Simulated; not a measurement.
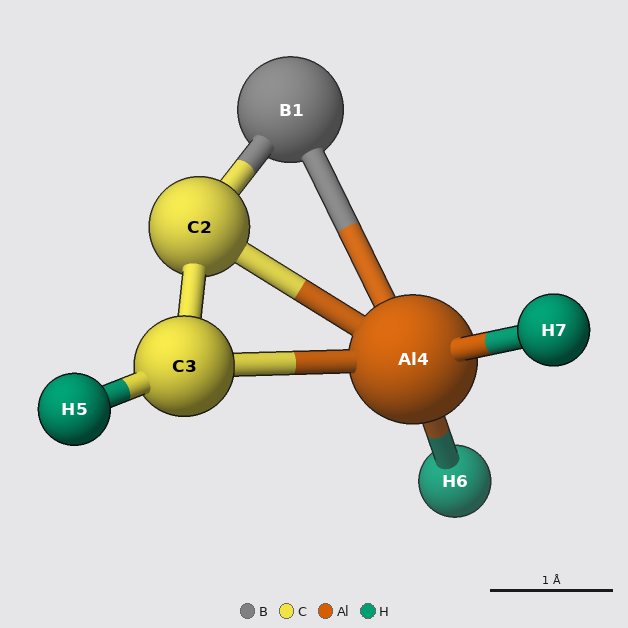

Orthographic view with a scale bar. Charge −1, singlet. The geometry was computed by an optimisation with PBE0-D4/def2-TZVPD. No frequency run is at hand to confirm it as a minimum.

Give an XYZ file in the frame of the picture: x to the right, y up, z towards the viewer, origin at the mean of the atomic positions.

```xyz
7
C2H3AlB
B   -0.16   1.77  -0.90
C   -0.91   0.81  -0.12
C   -1.03  -0.33   0.54
Al   0.84  -0.27  -0.15
H   -1.93  -0.68   1.04
H    1.19  -1.27  -1.36
H    2.00  -0.03   0.95
```

Cost: a run of the PBE0-D4/def2-TZVPD calculation behind this (7 atoms in its input) took 31 s (wall time) on 2 threads of Arm Neoverse V2. The host was shared, and the program was a development build.
